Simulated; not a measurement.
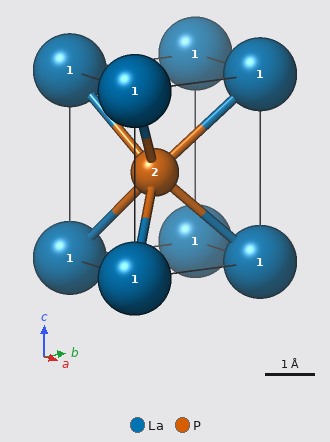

Fig. 1: The structure as given in the input (ball-and-stick view of the cell of the calculation, seen slightly off an axis; atoms are numbered from 1 in the order of the input). An atom can appear more than once, as a periodic image. Near neighbours in the periodic cell (some may lie outside the picture): La has 6 P at 2.99 Å; P has 6 La at 2.99 Å.

## LaP: geometry relaxation

- system: LaP (P-6m2, 2 atoms in the cell)
- method: DFT PBE, scalar-relativistic, plane waves, PAW, no spin polarisation

The structure was built on a prototype by a generator; it need not be a known phase. Figures and captions count atoms from 1; the log counts them from 0 in places.

**Input**
```yaml
crystal:
  lattice:
    - [3.9579588192, 0.0, 0.0]
    - [-1.9789794096, 3.4276928846, 0.0]
    - [0.0, 0.0, 3.8627717139]
  atoms:
    - { symbol: La, position: [0.0, 0.0, 0.0] }
    - { symbol: P, position: [0.6666666667, 0.3333333333, 0.5] }
basis:
  ecutwfc: 420
  ecutrho_ratio: 4
kpoints:
  mp_grid: { grid: [10, 10, 10] }
hamiltonian:
  xc: pbe
scf:
  occupations: { method: gaussian, width: 0.05 }
output:
  forces: true
  stress: true
  eigenvalues: true
relax:
  f_tol: 0.01
  max_steps: 60
  cell: { stress_tol: 0.04 }
```

Hardware: 4 threads of Arm Neoverse V2, 24 GiB of memory available, shared host.

Command:
```bash
dft run input.yaml --threads 4 --pin off --max-ram 9216MiB --backend cpu --events-out ev --progress --plain --runs-dir out
```

**The program's output**
```
Engine: dft, aarch64-unknown-linux-gnu
Pseudopotentials: kind: paw
Pseudopotential: La, paw, valence charge 11, recommended cutoff 420 eV (normal), La.paw
Pseudopotential: P, paw, valence charge 5, recommended cutoff 420 eV (normal), P.paw
Functional definition: PBE
  parameter kappa = 0.804
  parameter beta = 0.06672455060314922
  exchange = pbe_x(kappa = kappa, mu = beta*pi^2/3)
  correlation = pbe_c(beta = beta)
Crystal: 2 atoms, lattice volume = 52.405 Å³
Basis set: ecut = 420 eV, 1057 PW (Γ), exchange–correlation on 54×54×54 points (8 copies of the dense FFT grid, shifted against one another)
Bands: 12, of which v1, the nominal top of the filled ones, is band 8 counted from 1 (7 counted from 0)
Symmetry: 12 space group operations
Space group: P-6m2 (ITA 187), of the structure as read, at distance tolerance 3.7e-5 Å
k-points: 84 of 1000 (time reversal used)
Non-local potential: La, projectors of the file, l = 0: 3, l = 1: 2, l = 2: 2, l = 3: 3
Non-local potential: P, projectors of the file, l = 0: 2, l = 1: 2, l = 2: 2
PAW form: soft (Blöchl's): semilocal exchange-correlation on the pseudo side does not see the compensation charge
PAW one-centre angular grid: La, 590 points (default); XC on 64 Gauss nodes
PAW one-centre angular grid: P, 110 points (default); XC on 64 Gauss nodes
Initial density: superposition of atomic densities (neutral atoms: chi_scale 0, normalization atom), corrected by the library's trained network
Initial wavefunctions: pseudopotential atomic-orbital guess
Functional: x = pbe(κ = 0.804, μ = 0.2195149727645171), c = pbe(β = 0.06672455060314922)
SCF iter   1: F=—  HF=-7008.326233 eV  |F-HF|=—  |Δ(HF+E_count)|=         —  Δρ=4.59e-3  dr2=5.54e-3  ethr=1.77e-3  ⟨swp⟩=5.0  Hψ=5553  notcnv=0
preconditioner: auto → none  [insulator: Δε(μ)=0.055 eV  Ē_g=10.779 eV  σ=0.050 eV  W_gap=0.54  n_scr=8 (ndim 8)  ℏωp=19.2 eV  f_vac=0.000  D(μ)=0.22/eV (n_scr^D=0)  ε∞_Penn≈4.2]
SCF iter   2: F=—  HF=-7008.327482 eV  |F-HF|=—  |Δ(HF+E_count)|=   1.25e-3  Δρ=2.19e-3  dr2=1.10e-3  ethr=3.46e-5  ⟨swp⟩=2.4  Hψ=2662  notcnv=0
SCF iter   3: F=—  HF=-7008.328775 eV  |F-HF|=—  |Δ(HF+E_count)|=   1.29e-3  Δρ=8.12e-4  dr2=7.31e-4  ethr=6.89e-6  ⟨swp⟩=2.1  Hψ=1969  notcnv=0
SCF iter   4: F=—  HF=-7008.328646 eV  |F-HF|=—  |Δ(HF+E_count)|=   1.29e-4  Δρ=2.08e-4  dr2=1.31e-5  ethr=4.57e-6  ⟨swp⟩=2.0  Hψ=1532  notcnv=0
SCF iter   5: F=—  HF=-7008.328682 eV  |F-HF|=—  |Δ(HF+E_count)|=   3.54e-5  Δρ=2.62e-5  dr2=2.95e-7  ethr=8.19e-8  ⟨swp⟩=2.2  Hψ=1700  notcnv=0
SCF iter   6: F=-7008.328682 eV  HF=-7008.328682 eV  |F-HF|=3.66e-8  |Δ(HF+E_count)|=   6.88e-7  Δρ=6.37e-6  dr2=1.73e-8  ethr=6.25e-10  ⟨swp⟩=7.6  Hψ=5511  notcnv=0
SCF 1 converged in 6 iterations: F = -7008.328682 eV  dr2 = 1.73e-8
  greatest PAW one-centre occupation: 0.972 electrons in one spin orbital (limit 2), on the La atom at site 0 (counted from 0), in its partial waves of l = 0
relax step   1: F+E_penalty+E_count = -7008.32868246 eV  Δ(F+E_penalty+E_count) = +0.000e0 eV  max|allowed force component| = 1.943e-16 eV/Å  Δτ_max = 0.0000 Å  P = +3.674 GPa  Ω = 52.405 Å³  (6 SCF iters, dr2 threshold 1.00e-7 eV, accepted)
Crystal: 2 atoms, lattice volume = 56.246 Å³
Basis set: ecut = 420 eV, 1111 PW (Γ), exchange–correlation on 54×54×54 points (8 copies of the dense FFT grid, shifted against one another)
Initial density: handed on by an earlier stage of this run
Initial wavefunctions: those handed on with the density
iter 1 solved again at ethr=3.93e-5 eV; its pass at ethr=3.10e-3 eV (dr2=6.28e-3 eV) is discarded
SCF iter   1: F=—  HF=-7008.417229 eV  |F-HF|=—  |Δ(HF+E_count)|=         —  Δρ=3.54e-3  dr2=6.47e-3  ethr=3.93e-5  ⟨swp⟩=2.0  Hψ=12802  notcnv=0
preconditioner: auto → none  [insulator: Δε(μ)=0.055 eV  Ē_g=10.730 eV  σ=0.050 eV  W_gap=0.54  n_scr=8 (ndim 8)  ℏωp=18.5 eV  f_vac=0.005  D(μ)=0.14/eV (n_scr^D=0)  ε∞_Penn≈4.0]
SCF iter   2: F=—  HF=-7008.418285 eV  |F-HF|=—  |Δ(HF+E_count)|=   1.06e-3  Δρ=1.56e-3  dr2=1.11e-3  ethr=3.93e-5  ⟨swp⟩=2.2  Hψ=1545  notcnv=0
SCF iter   3: F=—  HF=-7008.419496 eV  |F-HF|=—  |Δ(HF+E_count)|=   1.21e-3  Δρ=6.36e-4  dr2=3.95e-4  ethr=6.94e-6  ⟨swp⟩=2.5  Hψ=1830  notcnv=0
SCF iter   4: F=—  HF=-7008.419568 eV  |F-HF|=—  |Δ(HF+E_count)|=   7.18e-5  Δρ=3.02e-4  dr2=8.85e-5  ethr=2.47e-6  ⟨swp⟩=2.6  Hψ=1789  notcnv=0
SCF iter   5: F=—  HF=-7008.419578 eV  |F-HF|=—  |Δ(HF+E_count)|=   9.66e-6  Δρ=8.99e-5  dr2=7.62e-6  ethr=5.53e-7  ⟨swp⟩=2.0  Hψ=1261  notcnv=0
SCF iter   6: F=—  HF=-7008.419583 eV  |F-HF|=—  |Δ(HF+E_count)|=   4.89e-6  Δρ=1.57e-5  dr2=2.17e-7  ethr=4.76e-8  ⟨swp⟩=2.1  Hψ=1441  notcnv=0
SCF iter   7: F=-7008.419583 eV  HF=-7008.419583 eV  |F-HF|=7.33e-10  |Δ(HF+E_count)|=   9.01e-8  Δρ=2.51e-6  dr2=4.05e-9  ethr=1.25e-9  ⟨swp⟩=8.0  Hψ=6351  notcnv=0
SCF 2 converged in 7 iterations: F = -7008.419583 eV  dr2 = 4.05e-9
relax step   2: F+E_penalty+E_count = -7008.41958286 eV  Δ(F+E_penalty+E_count) = -9.090e-2 eV  max|allowed force component| = 1.249e-16 eV/Å  Δτ_max = 0.0000 Å  P = -0.526 GPa  Ω = 56.246 Å³  energy of the carried Pulay correction = -1.983e-4 eV  (7 SCF iters, dr2 threshold 2.00e-7 eV, accepted)
Crystal: 2 atoms, lattice volume = 55.780 Å³
Basis set: ecut = 420 eV, 1105 PW (Γ), exchange–correlation on 54×54×54 points (8 copies of the dense FFT grid, shifted against one another)
iter 1 solved again at ethr=7.39e-7 eV; its pass at ethr=3.10e-3 eV (dr2=1.18e-4 eV) is discarded
SCF iter   1: F=—  HF=-7008.421213 eV  |F-HF|=—  |Δ(HF+E_count)|=         —  Δρ=3.72e-4  dr2=7.11e-5  ethr=7.39e-7  ⟨swp⟩=3.8  Hψ=11537  notcnv=0
preconditioner: auto → none  [insulator: Δε(μ)=0.071 eV  Ē_g=10.733 eV  σ=0.050 eV  W_gap=0.67  n_scr=8 (ndim 8)  ℏωp=18.6 eV  f_vac=0.000  D(μ)=0.12/eV (n_scr^D=0)  ε∞_Penn≈4.0]
SCF iter   2: F=—  HF=-7008.421209 eV  |F-HF|=—  |Δ(HF+E_count)|=   4.61e-6  Δρ=1.63e-4  dr2=1.20e-5  ethr=4.44e-7  ⟨swp⟩=2.4  Hψ=1488  notcnv=0
SCF iter   3: F=—  HF=-7008.421221 eV  |F-HF|=—  |Δ(HF+E_count)|=   1.25e-5  Δρ=5.82e-5  dr2=3.04e-6  ethr=7.47e-8  ⟨swp⟩=2.8  Hψ=1558  notcnv=0
SCF iter   4: F=—  HF=-7008.421222 eV  |F-HF|=—  |Δ(HF+E_count)|=   1.03e-6  Δρ=3.13e-5  dr2=1.14e-6  ethr=1.90e-8  ⟨swp⟩=2.9  Hψ=1721  notcnv=0
SCF iter   5: F=-7008.421222 eV  HF=-7008.421222 eV  |F-HF|=1.27e-8  |Δ(HF+E_count)|=   1.44e-7  Δρ=6.97e-6  dr2=4.33e-8  ethr=1.25e-9  ⟨swp⟩=5.3  Hψ=5930  notcnv=0
SCF 3 converged in 5 iterations: F = -7008.421222 eV  dr2 = 4.33e-8
relax step   3: F+E_penalty+E_count = -7008.42122204 eV  Δ(F+E_penalty+E_count) = -1.639e-3 eV  max|allowed force component| = 1.295e-16 eV/Å  Δτ_max = 0.0000 Å  P = -0.048 GPa  Ω = 55.780 Å³  energy of the carried Pulay correction = -1.750e-4 eV  (5 SCF iters, dr2 threshold 2.00e-7 eV, accepted)
Crystal: 2 atoms, lattice volume = 55.741 Å³
iter 1 solved again at ethr=2.15e-9 eV; its pass at ethr=3.10e-3 eV (dr2=3.44e-7 eV) is discarded
SCF iter   1: F=—  HF=-7008.421247 eV  |F-HF|=—  |Δ(HF+E_count)|=         —  Δρ=2.11e-5  dr2=2.86e-7  ethr=2.15e-9  ⟨swp⟩=3.7  Hψ=10996  notcnv=0
preconditioner: auto → none  [insulator: Δε(μ)=0.071 eV  Ē_g=10.734 eV  σ=0.050 eV  W_gap=0.67  n_scr=8 (ndim 8)  ℏωp=18.6 eV  f_vac=0.000  D(μ)=0.12/eV (n_scr^D=0)  ε∞_Penn≈4.0]
SCF iter   2: F=—  HF=-7008.421230 eV  |F-HF|=—  |Δ(HF+E_count)|=   1.71e-5  Δρ=1.15e-5  dr2=7.63e-8  ethr=1.79e-9  ⟨swp⟩=2.4  Hψ=1464  notcnv=0
SCF iter   3: F=—  HF=-7008.421230 eV  |F-HF|=—  |Δ(HF+E_count)|=   9.35e-8  Δρ=5.11e-6  dr2=3.24e-8  ethr=4.77e-10  ⟨swp⟩=2.2  Hψ=1576  notcnv=0
SCF iter   4: F=-7008.421230 eV  HF=-7008.421230 eV  |F-HF|=2.61e-10  |Δ(HF+E_count)|=   7.09e-9  Δρ=1.21e-6  dr2=1.62e-9  ethr=4.09e-11  ⟨swp⟩=4.4  Hψ=5030  notcnv=0
SCF 4 converged in 4 iterations: F = -7008.421230 eV  dr2 = 1.62e-9
relax step   4: F+E_penalty+E_count = -7008.42123038 eV  Δ(F+E_penalty+E_count) = -8.339e-6 eV  max|allowed force component| = 2.128e-16 eV/Å  Δτ_max = 0.0000 Å  P = -0.004 GPa  Ω = 55.741 Å³  energy of the carried Pulay correction = -1.730e-4 eV  (4 SCF iters, dr2 threshold 6.55e-9 eV, accepted)
Basis set: ecut = 420 eV, 1105 PW (Γ), exchange–correlation on 60×60×54 points (8 copies of the dense FFT grid, shifted against one another)
Initial wavefunctions: pseudopotential atomic-orbital guess (no wavefunctions were taken with the density)
iter 1 solved again at ethr=5.57e-8 eV; its pass at ethr=3.10e-3 eV (dr2=8.92e-6 eV) is discarded
SCF iter   1: F=—  HF=-7008.421636 eV  |F-HF|=—  |Δ(HF+E_count)|=         —  Δρ=5.15e-5  dr2=1.51e-7  ethr=5.57e-8  ⟨swp⟩=3.9  Hψ=9059  notcnv=0
SCF iter   2: F=—  HF=-7008.421651 eV  |F-HF|=—  |Δ(HF+E_count)|=   1.56e-5  Δρ=2.63e-5  dr2=3.76e-8  ethr=9.41e-10  ⟨swp⟩=2.1  Hψ=1391  notcnv=0
SCF iter   3: F=—  HF=-7008.421652 eV  |F-HF|=—  |Δ(HF+E_count)|=   4.29e-7  Δρ=4.13e-6  dr2=2.05e-8  ethr=2.35e-10  ⟨swp⟩=2.0  Hψ=1597  notcnv=0
SCF iter   4: F=—  HF=-7008.421652 eV  |F-HF|=—  |Δ(HF+E_count)|=   3.59e-9  Δρ=6.32e-7  dr2=1.28e-10  ethr=1.28e-10  ⟨swp⟩=2.0  Hψ=1344  notcnv=0
SCF iter   5: F=-7008.421652 eV  HF=-7008.421652 eV  |F-HF|=2.82e-11  |Δ(HF+E_count)|=  9.64e-11  Δρ=2.31e-7  dr2=7.23e-12  ethr=1.00e-12  ⟨swp⟩=8.3  Hψ=6048  notcnv=0
SCF 5 converged in 5 iterations: F = -7008.421652 eV  dr2 = 7.23e-12
relax step   5: F+E_penalty+E_count = -7008.42165185 eV  Δ(F+E_penalty+E_count) = -4.215e-4 eV  max|allowed force component| = 2.128e-16 eV/Å  Δτ_max = 0.0000 Å  P = +0.013 GPa  Ω = 55.741 Å³  stress off target by 2.27e-2 GPa  SCF on the basis re-selected at this cell (its energy is not comparable with the rows above)  (5 SCF iters)
```

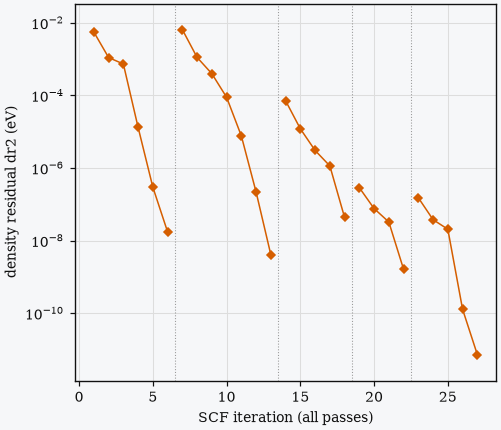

Fig. 2: Convergence of the self-consistent field: density residual dr2 against the SCF iteration. The dotted lines part the SCF passes of the relaxation: geometry steps, rejected trials and re-solves on a re-selected basis. The 5 passes take 4 to 7 iterations each, 27 in all.

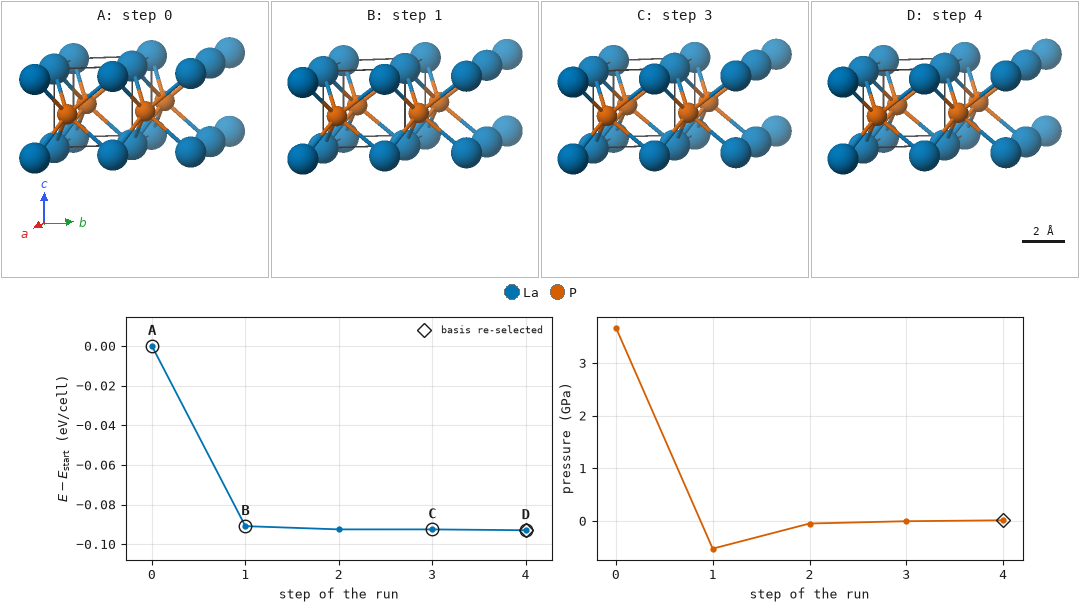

Fig. 3: Frames of the relaxation (ball-and-stick view of the cell of the calculation, repeated 2 × 2 × 1, seen slightly off an axis) above the curves, on which the letters mark them (the first geometry is step 0 here and step 1 in the log).

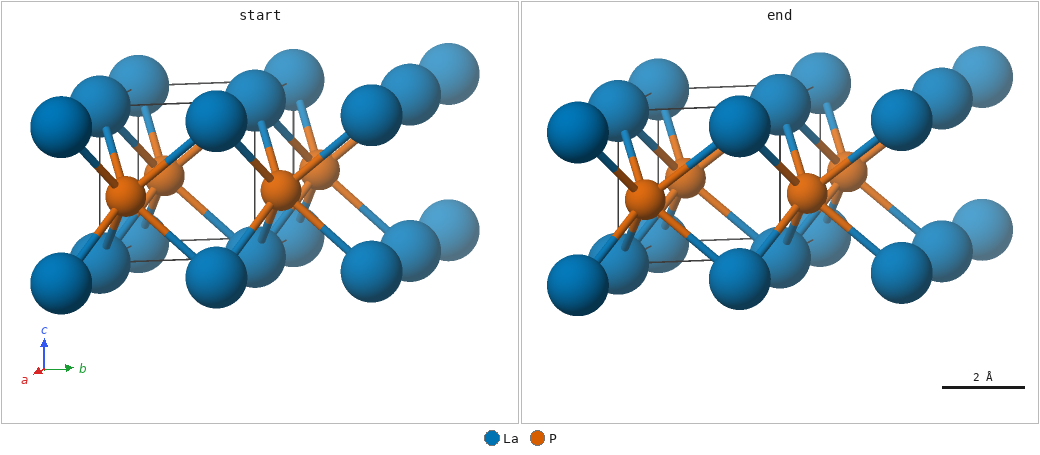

Fig. 4: Before (left) and after (right) the relaxation, at one scale (ball-and-stick view of the cell of the calculation, repeated 2 × 2 × 1, seen slightly off an axis). No atom moves by more than 0.005 Å relative to the cell. The volume changes by +6.4 %, with a = b 3.958 → 4.129 Å (+4.3 %), c 3.863 → 3.774 Å (−2.3 %). Distances before and after: La1–P2 2.992 → 3.041 Å. Among the angles that change: La1–P2–La1 80.4° → 76.7°, P2–La1–P2 80.4° → 76.7°, P2–La1–P2 82.8° → 85.5°. The space group stays P-6m2 (No. 187). The energy falls by 92.5 meV per cell of the calculation in 3 geometry steps. All forces vanish by symmetry, so only the cell relaxes. The pressure goes from 3.67 to 0.01 GPa. A last SCF at the same geometry on a re-selected plane-wave basis shifts the energy by −0.4 meV per cell of the calculation. (Atoms are counted from 1 in the order of the input.)

```
basis re-selected at this cell: Δ(F+E_penalty+E_count) = -4.215e-4 eV, ΔP = +0.017 GPa vs the last step (what re-selecting the basis moved, of the pressure what is left beyond the Pulay correction that the steps carried, after the strain that the cell walked since its last selection, with what the two solves' SCF thresholds leave and, on support functions, any second-order correction that the steps lacked; it is no measure of the basis error at this ecutwfc). The dense FFT grid was sized anew with the basis: this SCF ran on 30×30×27 points, the steps before it on 27×27×27, so part of this shift can come from that change (see relax.cell in the input reference). This SCF's stress stands 2.27e-2 GPa from its target on what of the cell is left free (relax.cell.stress_tol is 4.00e-2 GPa) and its largest allowed force component is 2.13e-16 eV/Å (relax.f_tol is 1.00e-2 eV/Å): within both
SCF converged after 5 iterations
Free energy (F): -7008.421652 eV
Harris-Foulkes:  -7008.421652 eV  (|F-HF|=2.82e-11)
Internal energy: -7008.421504 eV  (E = F + TS)
E sigma→0 (E₀):  -7008.421578 eV
Entropy (-TS):   -0.000148 eV (-0.074 meV/atom)
Fermi energy:    9.217833 eV
--- Per-component energies (eV) ---
  E_band       = -40.393651
  E_kinetic    = 261.482070
  E_local      = -410.592764  (includes V_loc(G=0)·N_el)
  E_nonlocal   = 130.114231
  E_hartree    = 129.425499
  E_xc         = -200.984482
  E_vxc        = -208.474252  (∫ρ·V_xc dr)
  E_paw        = -5986.306072  (= ΣΔE_a)
  E_vpaw       = -71.773937  (= ΣTr[D̂ρ^β])
  E_aug_tail   = 0.000003  (compensation charges beyond the density's cutoff)
  E_ewald      = -931.559990
  E_smearing   = -0.000148  (= −TS)
  E_closure    = 0.000000  (closes the sum)
  Σ components = -7008.421652   (vs F -7008.421652, Δ=0.00e0)
--- Forces (eV/Å), atoms counted from 1 ---
  atom   1  La     0.00000000    -0.00000000    -0.00000000
  atom   2  P     -0.00000000     0.00000000     0.00000000
  max |Σ_I F_I| component: 3.33e-16 eV/Å
--- Stress (GPa, compression-positive) ---
        0.022718      -0.000000       0.000000
        0.000000       0.022718       0.000000
        0.000000       0.000000      -0.005906
  P = ⅓ Tr σ = 0.0132 GPa (0.132 kbar)
--- Band table (eV; the first three rows and the last of 84) ---
  k-point 0: bands = ["-23.1210", "-6.6677", "-6.6677", "-6.4869", "-0.2820", "8.0830", "8.0830", "8.9868", "9.5492", "10.8690", "11.4458", "11.4458"]
  k-point 1: bands = ["-23.1149", "-6.6592", "-6.6592", "-6.5864", "-0.1483", "8.1217", "8.1217", "8.5402", "9.8332", "10.9135", "11.4053", "11.4053"]
  k-point 2: bands = ["-23.0986", "-6.8320", "-6.6369", "-6.6369", "0.2036", "7.6545", "8.2199", "8.2199", "10.4317", "11.0168", "11.2555", "11.2555"]
  k-point 83: bands = ["-23.0084", "-7.1398", "-6.9812", "-6.8653", "0.5251", "6.1774", "7.0798", "9.0193", "11.0150", "11.3834", "11.4811", "11.5498"]
--- Relaxed structure (4 steps of the walk, 4 accepted, 1 SCFs on fresh bases) ---
  F+E_penalty+E_count = -7008.42165185 eV   max|allowed force component| = 2.128e-16 eV/Å   (the final SCF, on the basis selected at the relaxed cell)
  cell:  # Å, volume = 55.7415 Å³
    - [4.1294941048078355, 1.904424235917423e-17, 2.7159790851041754e-34]
    - [-2.0647470524039178, 3.576246799541665, 3.34622422514278e-34]
    - [2.6506610262164146e-34, 5.30132205243283e-34, 3.774455328985704]
  atoms:
    - { symbol: La, position: [-3.700743415524894e-17, 4.869570703502979e-34, 2.967364920549937e-67] }
    - { symbol: P, position: [0.6666666666666666, 0.33333333333333326, 0.5] }
```

**Trajectory as extended XYZ (Å, eV, eV/Å), 5 frames, from step=1 to step=5**
```
2
Lattice="3.9580 0.0000 0.0000 -1.9790 3.4277 0.0000 0.0000 0.0000 3.8628" Properties=species:S:1:pos:R:3:forces:R:3 step=1 energy=-7008.32868 pressure_GPa=3.67
La    0.0000    0.0000    0.0000    0.0000   0.0000   0.0000
P     1.9790    1.1426    1.9314    0.0000   0.0000   0.0000
2
Lattice="4.1529 0.0000 0.0000 -2.0765 3.5965 0.0000 0.0000 0.0000 3.7657" Properties=species:S:1:pos:R:3:forces:R:3 step=2 energy=-7008.41958 pressure_GPa=-0.53
La    0.0000    0.0000    0.0000    0.0000   0.0000   0.0000
P     2.0765    1.1988    1.8829    0.0000   0.0000   0.0000
2
Lattice="4.1307 0.0000 0.0000 -2.0654 3.5773 0.0000 0.0000 0.0000 3.7748" Properties=species:S:1:pos:R:3:forces:R:3 step=3 energy=-7008.42122 pressure_GPa=-0.05
La    0.0000    0.0000    0.0000    0.0000   0.0000   0.0000
P     2.0654    1.1924    1.8874    0.0000   0.0000   0.0000
2
Lattice="4.1295 0.0000 0.0000 -2.0647 3.5762 0.0000 0.0000 0.0000 3.7745" Properties=species:S:1:pos:R:3:forces:R:3 step=4 energy=-7008.42123 pressure_GPa=-0.00
La    0.0000    0.0000    0.0000    0.0000   0.0000   0.0000
P     2.0647    1.1921    1.8872    0.0000   0.0000   0.0000
2
Lattice="4.1295 0.0000 0.0000 -2.0647 3.5762 0.0000 0.0000 0.0000 3.7745" Properties=species:S:1:pos:R:3:forces:R:3 step=5 energy=-7008.42165 pressure_GPa=0.01
La    0.0000    0.0000    0.0000    0.0000   0.0000   0.0000
P     2.0647    1.1921    1.8872    0.0000   0.0000   0.0000
```

**Results in brief**

```csv
quantity,value
outcome,converged
space group (tolerance 0.01 Å),P-6m2 (187)
electrons treated,16
free energy,−7008.4217 eV
Fermi energy,9.218 eV
gap on the k-point mesh,0.07 eV
pressure,0.01 GPa
final volume,55.74 Å³
largest force (length of the vector) at the end,under 0.001 eV/Å
final cell,"a = 4.129 Å, b = 4.129 Å, c = 3.774 Å, α = 90.00°, β = 90.00°, γ = 120.00°"
wall time,8.3 s (CPU time 31 s)
peak memory,0.42 GiB
```
